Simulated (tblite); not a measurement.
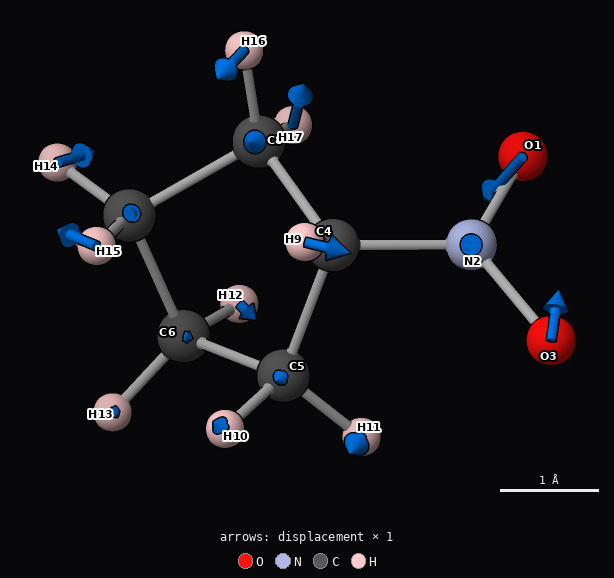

This is a relaxation of C$_{5}$H$_{9}$NO$_{2}$. The starting structure is drawn; blue arrows show the displacements, at their true length. The two geometries are superimposed by the best rigid fit.

Style: ball-and-stick. Shown at a tilt.

The calculation used tblite 0.8.0, GFN2-xTB geometry optimisation, gas phase. 

Q: What did the optimiser do to the structure, and how much energy did it gain?

A: The atom that moves furthest after the best rigid fit is an O atom (0.94 Å). By element the largest moves are O 0.94 Å, H 0.79 Å, C 0.33 Å, N 0.29 Å. Near-neighbour distances that change, for instance: N–O 1.412 → 1.209 Å, C–N 1.428 → 1.482 Å, N–O 1.258 → 1.206 Å, C–C 1.484 → 1.533 Å. Bond angles that change, for instance: C–C–H 102.5° → 109.6°, C–C–C 99.0° → 106.0°, N–C–H 112.5° → 105.7°. Among other motions, torsion angles change about C–C by about 35°, C–N by about 35°, C–C by about 30°. The energy falls by 157.3 kJ/mol in 104 geometry steps. The run took 0.47 s on 1 thread of Arm Neoverse V2 (shared host).
